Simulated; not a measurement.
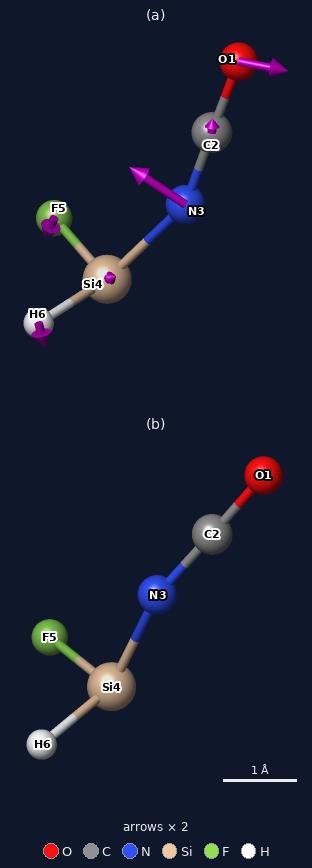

The structure of CHFNOSi (multiplicity 2) (coarse preliminary run) before (top) and after (bottom) a relaxation, at one scale. The purple arrows give the displacements, 2 times their true length.

A ball-and-stick model, seen from a free direction.

The start comes from a force field.

Level of theory: UKS PBE-D4/def2-SVP. Set-up: force threshold 0.03 eV/Å; at most 200 steps.

**Describe what moved and what it gained.**

Over 12 accepted moves (17 points after the start) the energy falls by 56.5 kJ/mol. Largest force component: 5.3 eV/Å at the start, 0.023 eV/Å at the end. The line search rejected the trial steps at points 5, 8, 11, 12, 16 of the run, counted from 0. The forces were under the threshold at step 13 (counted from 0), but the run went on from there. The atom that moves furthest after the best rigid fit is N3 (0.47 Å). Largest moves by element: N 0.47 Å, O 0.35 Å, F 0.20 Å, H 0.19 Å, C 0.10 Å, Si 0.08 Å. Some distances before and after: Si4–F5 1.528 → 1.640 Å, N3–Si4 1.783 → 1.725 Å, C2–N3 1.166 → 1.215 Å, O1–C2 1.140 → 1.180 Å. Among the angles between lasting bonds that change: C2–N3–Si4 155.6° → 161.4°, F5–Si4–H6 111.9° → 108.0°, N3–Si4–H6 104.8° → 107.3°.

The run behind this (6 atoms in its input) took 19 s (wall time) on 4 threads of Arm Neoverse V2. Command: `dft run in.yaml --threads 4 --pin off --events-out ev --progress --plain --max-ram 10444MiB`. The host was shared with other jobs. The program was a development build.
